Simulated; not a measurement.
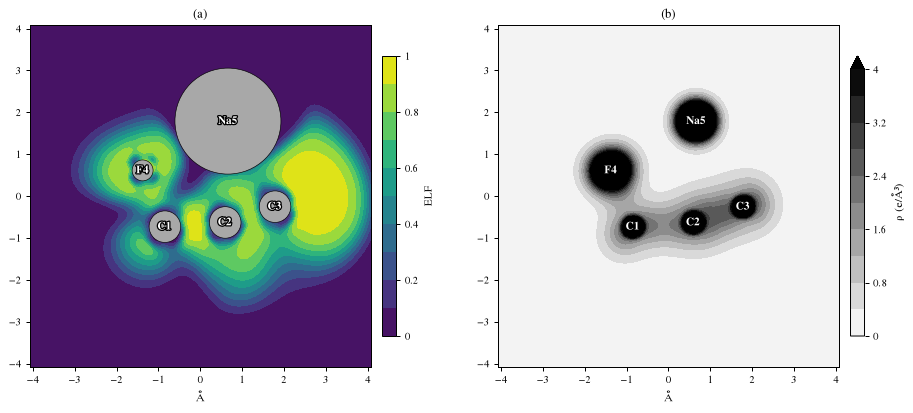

The picture shows: C₃H₂FNa. (a) ELF; (b) electron density on the plane of atoms C2, C1 and F4. Grey discs cover the atomic cores in the ELF map.

Geometry: PBE0-D3(BJ)/def2-SVP.

Method: isolated molecule in a Gaussian basis; Kohn-Sham density functional theory, functional PBE0.

```yaml
atoms:
  - { symbol: C, position_ang: [2.3672, 0.1473, -0.9567] }
  - { symbol: C, position_ang: [1.3487, 0.1202, -1.9794] }
  - { symbol: C, position_ang: [0.2931, 0.1832, -2.6423] }
  - { symbol: F, position_ang: [1.7374, 0.5591, 0.2770] }
  - { symbol: Na, position_ang: [-0.4583, 0.8220, -0.5286] }
  - { symbol: H, position_ang: [3.1690, 0.8818, -1.1343] }
  - { symbol: H, position_ang: [2.8188, -0.8341, -0.7402] }
```

Interpret the plot.

Answer. Atoms in the plane: C, F and Na.
C–C (1.25 Å): the density is about 2.7 e/Å³ at the midpoint; the ELF peaks at about 0.90 between the atoms; a multiple bond.
C–F (1.45 Å): the density is about 1.7 e/Å³ at the midpoint, with its minimum of 1.4 e/Å³ about 0.5 Å from C; the ELF peaks at about 0.80 between the atoms (a shared but strongly polarised pair).
C–Na (2.33 Å): ρ at the midpoint is about 0.21 e/Å³; the ELF peaks at about 0.65 in the valence shell of C, 0.8 Å from its nucleus, and is about 0.20 at the midpoint.
Na–F (2.35 Å): the density is about 0.13 e/Å³ at the midpoint; the ELF is about 0.05 at the midpoint (an ionic contact with no shared pair).
C–C (1.44 Å): the density is about 1.9 e/Å³ at the midpoint; the ELF peaks at about 0.95 between the atoms: a covalent bond.

Run time: the run behind this (7 atoms in its input) took 11 s of wall time on one thread of Arm Neoverse V1. The command was `dft run input.yaml --threads 1 --pin off --max-ram 2610MiB --events-out events.jsonl --progress --plain --runs-dir runs`. The host was shared, so the time is rough. The program was a development build.
